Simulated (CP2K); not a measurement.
# C6H12S (cyclopentylmethylsulfide), step by step, part 2 of 3

CP2K 2026.2. Earlier steps stand in the parts before.

### 3 A structure relaxation at PM3 (run 2)

File mol.inp:

```
&GLOBAL
  PROJECT_NAME mol
  RUN_TYPE GEO_OPT
  PRINT_LEVEL LOW
&END GLOBAL

&FORCE_EVAL
  METHOD Quickstep
  &DFT
    # Quickstep
    &QS
      METHOD PM3
      EPS_DEFAULT 1.0E-10
      &SE
        &COULOMB
          CUTOFF [angstrom] 50
          RC_RANGE [angstrom] 0
        &END COULOMB
        &EXCHANGE
          CUTOFF [angstrom] 50
          RC_RANGE [angstrom] 0
        &END EXCHANGE
      &END SE
    &END QS
    &POISSON
      PERIODIC NONE
      POISSON_SOLVER ANALYTIC
    &END POISSON
    # SCF settings
    &SCF
      SCF_GUESS ATOMIC
      EPS_SCF 1.0E-07
      MAX_SCF 100
      ADDED_MOS 2
      &DIAGONALIZATION
        ALGORITHM STANDARD
      &END DIAGONALIZATION
      &MIXING
        METHOD DIRECT_P_MIXING
        ALPHA 0.4
      &END MIXING
    &END SCF
    # extra output
    &PRINT
      &MOMENTS
        PERIODIC F
        REFERENCE COM
        MAX_MOMENT 1
      &END MOMENTS
      &MULLIKEN OFF
      &END MULLIKEN
      &HIRSHFELD OFF
      &END HIRSHFELD
    &END PRINT
  &END DFT
  &SUBSYS
    # vacuum box
    &CELL
      ABC 16.8 17.5 16.5
      PERIODIC NONE
    &END CELL
    &COORD
      SCALED T
      C    0.58192253   0.37392586   0.41908448
      S    0.56707491   0.47521100   0.40082145
      C    0.53410467   0.50433786   0.50172752
      C    0.52611539   0.59091843   0.50736085
      C    0.47467432   0.60133443   0.58273358
      C    0.41331003   0.53651729   0.57752873
      C    0.45129039   0.47433271   0.52395661
      H    0.64153223   0.36762649   0.44341182
      H    0.53839360   0.35390551   0.46290594
      H    0.57664408   0.34259814   0.36253309
      H    0.57908086   0.48385100   0.54441661
      H    0.58351241   0.61948186   0.51156509
      H    0.49517551   0.61206186   0.45372812
      H    0.51134634   0.59463957   0.63685600
      H    0.44671539   0.65740186   0.58501055
      H    0.35846777   0.55713843   0.54995721
      H    0.39860646   0.51463443   0.63746691
      H    0.41659753   0.46636414   0.46874448
      H    0.45468205   0.41954986   0.55510812
    &END COORD
  &END SUBSYS
&END FORCE_EVAL

# ionic moves
&MOTION
  &GEO_OPT
    OPTIMIZER BFGS
    MAX_ITER 100
    MAX_FORCE 4.5E-04
    RMS_FORCE 3.0E-04
  &END GEO_OPT
  &PRINT
    &TRAJECTORY
      &EACH
        GEO_OPT 1
      &END EACH
    &END TRAJECTORY
    &FORCES ON
      &EACH
        GEO_OPT 1
      &END EACH
    &END FORCES
    &RESTART OFF
    &END RESTART
    &RESTART_HISTORY OFF
    &END RESTART_HISTORY
  &END PRINT
&END MOTION
```

Launch:

```console
$ OMP_NUM_THREADS=1 cp2k.psmp -i mol.inp -o mol.out
```

Log:

```text
CP2K| version string:                                       CP2K version 2026.2
 CP2K| Input file name                                                   mol.inp

 GLOBAL| Basis set file name                                           BASIS_SET
 GLOBAL| Potential file name                                           POTENTIAL
 GLOBAL| Coordinate file name                                      __STD_INPUT__
 GLOBAL| Method name                                                        CP2K
 GLOBAL| Project name                                                        mol
 GLOBAL| Run type                                                        GEO_OPT
 GLOBAL| FFT library                                                       FFTW3
 GLOBAL| Diagonalization library                                       ScaLAPACK
 GLOBAL| Global print level                                                  LOW
 GLOBAL| Total number of message passing processes                             1
 GLOBAL| Number of threads for this process                                    1
 GLOBAL| CPU model name                                 Intel(R) Xeon(R) 6975P-C

 GENERATE|  Preliminary Number of Bonds generated:                             0
 GENERATE|  Achieved consistency in connectivity generation.

                                   2008 - 2015

 SEMIEMPIRICAL|                             Coulomb Integral cutoff/taper values
 SEMIEMPIRICAL| Cutoff [a.u.]                                             94.486
 SEMIEMPIRICAL| Taper  [a.u.]                                             94.486
 SEMIEMPIRICAL| Range  [a.u.]                                              0.000

 SEMIEMPIRICAL|                            Exchange Integral cutoff/taper values
 SEMIEMPIRICAL| Cutoff [a.u.]                                             94.486
 SEMIEMPIRICAL| Taper  [a.u.]                                             94.486
 SEMIEMPIRICAL| Range  [a.u.]                                              0.000

 TOTAL NUMBERS AND MAXIMUM NUMBERS

  Total number of            - Atomic kinds:                                   3
                             - Atoms:                                         19
                             - Shell sets:                                    26
                             - Shells:                                        26
                             - Primitive Cartesian functions:                156
                             - Cartesian basis functions:                     40
                             - Spherical basis functions:                     40

  Maximum angular momentum of the orbital basis functions:                     1

 SCF PARAMETERS         Density guess:                                    ATOMIC
                        --------------------------------------------------------
                        max_scf:                                             100
                        max_scf_history:                                       0
                        max_diis:                                              4
                        --------------------------------------------------------
                        eps_scf:                                        1.00E-07
                        eps_scf_history:                                0.00E+00
                        eps_diis:                                       1.00E-01
                        eps_eigval:                                     1.00E-05
                        --------------------------------------------------------
                        level_shift [a.u.]:                             0.000000
                        added MOs                                         2    0
                        --------------------------------------------------------
                        Mixing method:                           DIRECT_P_MIXING
                        --------------------------------------------------------
                        No outer SCF

 BFGS| Use rational function optimization for step estimation:                NO
 BFGS| Use model Hessian for initial guess:                                  YES
 BFGS| Restart Hessian:                                                       NO
 BFGS| Trust radius:                                                       0.472

 *******************************************************************************
 ***                     STARTING GEOMETRY OPTIMIZATION                      ***
 ***                                   BFGS                                  ***
 *******************************************************************************

 Extrapolation method: initial_guess

 Number of electrons:                                                         42
 Number of occupied orbitals:                                                 21
 Number of molecular orbitals:                                                23

 Number of orbital functions:                                                 40
 Number of independent orbital functions:                                     40

 SCF WAVEFUNCTION OPTIMIZATION

[... 65 lines left out ...]
  Step     Update method      Time    Convergence         Total energy    Change
[... 54 lines left out ...]
 OPT| Convergence limit for maximum gradient                        0.0004500000
[... 70 lines left out ...]
 OPT| Convergence limit for maximum step size                       0.0030000000
[... 60 lines left out ...]
 SE_DIPOLE| Moment [a.u.]           0.15870557       0.36876502      -0.68160999
[... 66 lines left out ...]
  *** SCF run converged in    13 steps ***
[... 40 lines left out ...]
 OPT| Maximum gradient is converged                                           NO
[... 71 lines left out ...]
 OPT| Maximum step size is converged                                          NO
[... 59 lines left out ...]
 SE_DIPOLE| Moment [Debye]          0.35974740       0.94072082      -1.73299772
[... 71 lines left out ...]
  Total energy [eV]:                                        -1082.95154223354234
[... 36 lines left out ...]
 OPT| Convergence limit for RMS gradient                            0.0003000000
[... 68 lines left out ...]
 OPT| Convergence limit for RMS step size                           0.0015000000
[... 55 lines left out ...]
 SE_DIPOLE| Derivative [a.u.]       0.00000000       0.00000000       0.00000000
[... 71 lines left out ...]
  Heat of formation [kcal/mol]:                               -18.56036861996771
[... 34 lines left out ...]
 OPT| RMS gradient is converged                                               NO
[... 68 lines left out ...]
 OPT| RMS step size is converged                                              NO
[... 61 lines left out ...]
 OPT| Total energy [hartree]                                      -39.7988623431
[... 69 lines left out ...]
 SE_DIPOLE| Dipole type                                             non-periodic
[... 51 lines left out ...]
  Step     Update method      Time    Convergence         Total energy    Change
[... 55 lines left out ...]
 OPT| Convergence limit for maximum gradient                        0.0004500000
[... 68 lines left out ...]
 OPT| Convergence limit for maximum step size                       0.0030000000
[... 57 lines left out ...]
 SE_DIPOLE| Moment [a.u.]           0.02693259       0.38411116      -0.64386920
[... 63 lines left out ...]
  Step     Update method      Time    Convergence         Total energy    Change
[... 52 lines left out ...]
 OPT| Convergence limit for maximum gradient                        0.0004500000
[... 68 lines left out ...]
 OPT| Convergence limit for maximum step size                       0.0030000000
[... 58 lines left out ...]
 SE_DIPOLE| Moment [a.u.]           0.00472931       0.37699559      -0.64930798
[... 63 lines left out ...]
  *** SCF run converged in    10 steps ***
[... 40 lines left out ...]
 OPT| Maximum gradient is converged                                           NO
[... 68 lines left out ...]
 OPT| Maximum step size is converged                                          NO
[... 57 lines left out ...]
 SE_DIPOLE| Moment [Debye]          0.05397270       0.95613249      -1.64764945
[... 71 lines left out ...]
  Total energy [eV]:                                        -1082.98936760161337
[... 36 lines left out ...]
 OPT| Convergence limit for RMS gradient                            0.0003000000
[... 71 lines left out ...]
 OPT| Convergence limit for RMS step size                           0.0015000000
[... 61 lines left out ...]
 SE_DIPOLE| Derivative [a.u.]       0.00000000       0.00000000       0.00000000
[... 77 lines left out ...]
  Heat of formation [kcal/mol]:                               -18.95553662817280
[... 34 lines left out ...]
 OPT| RMS gradient is converged                                              YES
[... 68 lines left out ...]
 OPT| RMS step size is converged                                             YES
[... 67 lines left out ...]
 OPT| Total energy [hartree]                                      -39.7991433336
[... 70 lines left out ...]
 SE_DIPOLE| Dipole type                                             non-periodic
[... 51 lines left out ...]
  Step     Update method      Time    Convergence         Total energy    Change
[... 52 lines left out ...]
 OPT| Convergence limit for maximum gradient                        0.0004500000
[... 71 lines left out ...]
 OPT| Convergence limit for maximum step size                       0.0030000000
[... 57 lines left out ...]
 SE_DIPOLE| Moment [a.u.]           0.00577890       0.37356476      -0.64926186
[... 61 lines left out ...]
  *** SCF run converged in     8 steps ***
[... 6 lines left out ...]
  Total energy [eV]:                                        -1082.98982861422314

  Atomic reference energy [eV]:                              1082.16769347226227
  Heat of formation [kcal/mol]:                               -18.95888826758261

 SE_DIPOLE| Dipole type                                             non-periodic
 SE_DIPOLE| Moment [a.u.]           0.00562872       0.37360437      -0.64913305
 SE_DIPOLE| Moment [Debye]          0.01430678       0.94960751      -1.64993148
 SE_DIPOLE| Derivative [a.u.]       0.00000000       0.00000000       0.00000000

 ENERGY| Total FORCE_EVAL ( QS ) energy [hartree]            -39.799145619464070

 OPT| **************************************************************************
 OPT| Step number                                                             42
 OPT| Optimization method                                                   BFGS
 OPT| Total energy [hartree]                                      -39.7991456195
 OPT| Effective energy change [hartree]                            -0.0000000626
 OPT| Predicted energy change [hartree]                            -0.0000000522
 OPT| Scaling factor                                                0.0000000000
 OPT| Step size                                                     0.0021226560
 OPT| Trust radius                                                  0.4724315332
 OPT| Decrease in energy                                                     YES
 OPT| Used time [s]                                                        0.018
 OPT|
 OPT| Maximum step size                                             0.0021226560
 OPT| Convergence limit for maximum step size                       0.0030000000
 OPT| Maximum step size is converged                                         YES
 OPT|
 OPT| RMS step size                                                 0.0006179903
 OPT| Convergence limit for RMS step size                           0.0015000000
 OPT| RMS step size is converged                                             YES
 OPT|
 OPT| Maximum gradient                                              0.0000240140
 OPT| Convergence limit for maximum gradient                        0.0004500000
 OPT| Maximum gradient is converged                                          YES
 OPT|
 OPT| RMS gradient                                                  0.0000108774
 OPT| Convergence limit for RMS gradient                            0.0003000000
 OPT| RMS gradient is converged                                              YES
 OPT| **************************************************************************
 OPT| Estimated peak process memory after this step [MiB]                    189

 *******************************************************************************
 ***                    GEOMETRY OPTIMIZATION COMPLETED                      ***
 *******************************************************************************

 write_final_structure: Optimization converged, writing XYZ file gladly:
  mol-FINAL-1_42.xyz

 write_final_structure: Optimization converged, writing CIF file gladly:
  mol-FINAL-1_42.cif

 write_final_structure: Done!

                    Reevaluating energy at the minimum

 Extrapolation method: ASPC

 Number of electrons:                                                         42
 Number of occupied orbitals:                                                 21
 Number of molecular orbitals:                                                23

 Number of orbital functions:                                                 40
 Number of independent orbital functions:                                     40

 SCF WAVEFUNCTION OPTIMIZATION

  Step     Update method      Time    Convergence         Total energy    Change
  ------------------------------------------------------------------------------
     1 P_Mix/Diag. 0.40E+00    0.0     0.00129936       -39.7991416927 -3.98E+01
     2 P_Mix/Diag. 0.40E+00    0.0     0.00102595       -39.7991426883 -9.96E-07
     3 DIIS/Diag.  0.16E-03    0.0     0.00152645       -39.7991435030 -8.15E-07
     4 DIIS/Diag.  0.17E-04    0.0     0.00004090       -39.7991456170 -2.11E-06
     5 DIIS/Diag.  0.28E-04    0.0     0.00009359       -39.7991456121  4.87E-09
     6 DIIS/Diag.  0.23E-05    0.0     0.00000848       -39.7991456194 -7.34E-09
     7 DIIS/Diag.  0.17E-06    0.0     0.00000030       -39.7991456195 -4.11E-11
     8 DIIS/Diag.  0.60E-07    0.0     0.00000011       -39.7991456195 -2.13E-13
     9 DIIS/Diag.  0.56E-07    0.0     0.00000003       -39.7991456195 -9.95E-14

  *** SCF run converged in     9 steps ***

  Core-core repulsion energy [eV]:                           4074.49332891220456
  Core Hamiltonian energy [eV]:                             -1602.55945656340145
  Two-electron integral energy [eV]:                        -7109.84740192605841
  Electronic energy [eV]:                                   -5157.48315752643066

  Total energy [eV]:                                        -1082.98982861422587

  Atomic reference energy [eV]:                              1082.16769347226227
  Heat of formation [kcal/mol]:                               -18.95888826764503

 SE_DIPOLE| Dipole type                                             non-periodic
 SE_DIPOLE| Moment [a.u.]           0.00562838       0.37360431      -0.64913303
 SE_DIPOLE| Moment [Debye]          0.01430591       0.94960735      -1.64993143
 SE_DIPOLE| Derivative [a.u.]       0.00000000       0.00000000       0.00000000

 ENERGY| Total FORCE_EVAL ( QS ) energy [hartree]            -39.799145619464369

 MEMORY| Estimated peak process memory [MiB]                                 189

 -------------------------------------------------------------------------------
 -                                                                             -
 -                                T I M I N G                                  -
 -                                                                             -
 -------------------------------------------------------------------------------
 SUBROUTINE                       CALLS  ASD         SELF TIME        TOTAL TIME
                                MAXIMUM       AVERAGE  MAXIMUM  AVERAGE  MAXIMUM
 CP2K                                 1  1.0    0.005    0.005    1.082    1.082
 cp_geo_opt                           1  2.0    0.000    0.000    1.071    1.071
 geoopt_bfgs                          1  3.0    0.007    0.007    1.071    1.071
 cp_eval_at                          44  4.0    0.005    0.005    1.028    1.028
 qs_forces                           43  5.0    0.002    0.002    1.007    1.007
 qs_energies                         44  6.0    0.002    0.002    0.898    0.898
 scf_env_do_scf                      44  7.0    0.001    0.001    0.806    0.806
 scf_env_do_scf_inner_loop          511  8.0    0.018    0.018    0.804    0.804
 qs_scf_new_mos                     511  9.0    0.004    0.004    0.556    0.556
 calculate_dm_sparse                554 10.0    0.002    0.002    0.312    0.312
 cp_dbcsr_plus_fm_fm_t              554 11.0    0.004    0.004    0.309    0.309
 rebuild_ks_matrix                  554  9.8    0.001    0.001    0.252    0.252
 build_se_fock_matrix               554 10.8    0.004    0.004    0.251    0.251
 dbcsr_multiply_generic             554 12.0    0.014    0.014    0.231    0.231
 qs_ks_update_qs_env                511  9.0    0.001    0.001    0.197    0.197
 -------------------------------------------------------------------------------

 -------------------------------------------------------------------------------
```

It took 1.9 s on 1 thread of Intel Xeon 6975P-C (Granite Rapids), shared host; peak memory 0.19 GiB.

Steps, from the record of the run:

```csv
step,energy from the first frame kept (eV),largest force (eV/Å)
1,0.0000,0.4813
3,-0.0261,0.1609
5,-0.0409,0.1417
7,-0.0501,0.1009
9,-0.0637,0.2543
11,-0.0775,0.1502
13,-0.0824,0.0845
15,-0.0841,0.0337
17,-0.0845,0.0289
19,-0.0847,0.0195
21,-0.0851,0.0398
23,-0.0856,0.0263
25,-0.0858,0.0190
27,-0.0861,0.0372
29,-0.0870,0.0719
31,-0.0874,0.0821
33,-0.0881,0.0244
35,-0.0883,0.0317
37,-0.0884,0.0073
39,-0.0884,0.0047
41,-0.0884,0.0056
43,-0.0884,0.0015
```

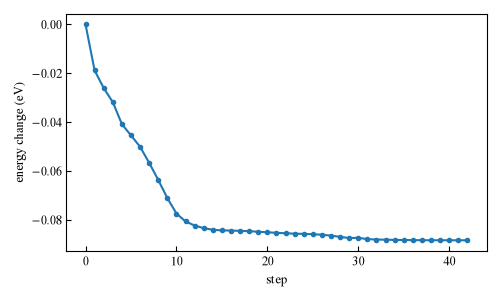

Energy along the run.

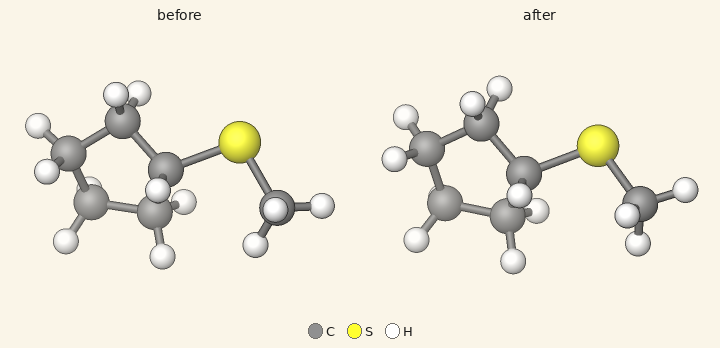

Before and after, at one scale.

After the run. Some bond lengths: C1–S2 1.802 Å, S2–C3 1.836 Å, C3–C4 1.527 Å, C4–C5 1.525 Å, C5–C6 1.527 Å, C3–C7 1.530 Å, C6–C7 1.527 Å, C1–H8 1.096 Å, C1–H9 1.096 Å, C1–H10 1.097 Å, C3–H11 1.114 Å, C4–H12 1.105 Å, C4–H13 1.108 Å, C5–H14 1.106 Å, C5–H15 1.105 Å, C6–H16 1.106 Å. Some angles: C1–S2–C3 102.3°, S2–C3–C4 109.3°, S2–C3–C7 113.9°, C4–C3–C7 105.9°, C3–C4–C5 105.9°, C4–C5–C6 106.9°, C5–C6–C7 107.4°, C3–C7–C6 107.0°, S2–C1–H8 112.9°, S2–C1–H9 112.8°.

(Part 2 of 3 ends here.)
